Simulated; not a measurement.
Consider C$_{3}$Si.

```
atom    x (Å)    y (Å)    z (Å)
  Si  -0.1076  -1.5705  -0.1633
   C   0.4447   0.0228   0.6061
   C  -0.4289   0.2062  -0.5824
   C   0.0918   1.3415   0.1396
```

Geometry: PBE-D4/def2-TZVP.

Theory: RKS PBE0-D4/def2-TZVP.

**Predict the electron density and electron localisation function between the atoms.**

C–C (1.44 Å): ρ at the midpoint is about 1.8 e/Å³; the ELF peaks at about 0.90 between the atoms, as expected for a covalent bond.
C–Si (1.85 Å): the density is about 0.89 e/Å³ at the midpoint; the ELF peaks at about 0.85 between the atoms (localised, covalent bonding).
C–C (1.49 Å): ρ is about 1.7 e/Å³ halfway; the ELF peaks at about 0.80 between the atoms (a shared electron pair).

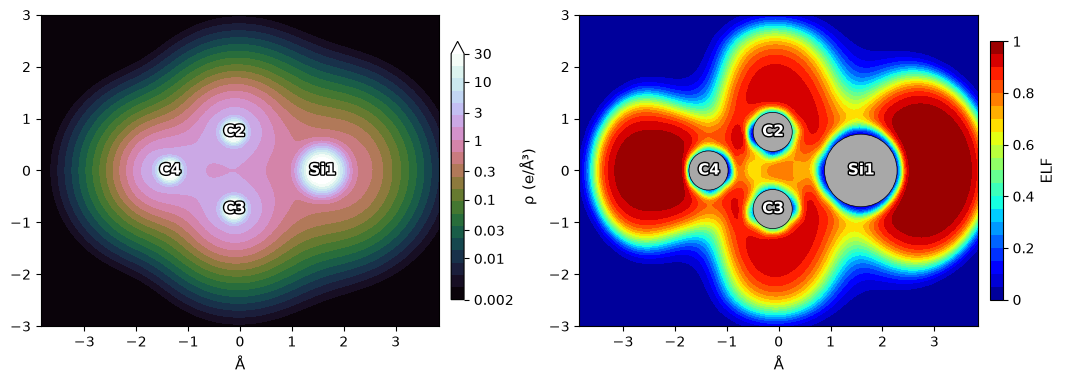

Computed electron density and electron localisation function on the molecular plane, in this order. Grey discs cover the atomic cores in the ELF map. 

Run time: the PBE0-D4/def2-TZVP single point behind this (4 atoms in its input) took 0.7 s of wall time on 4 threads of Arm Neoverse V2. The command was `dft run in.yaml --threads 4 --pin off --events-out ev --progress --plain --max-ram 3916MiB`. The host was shared, and the program was a development build.
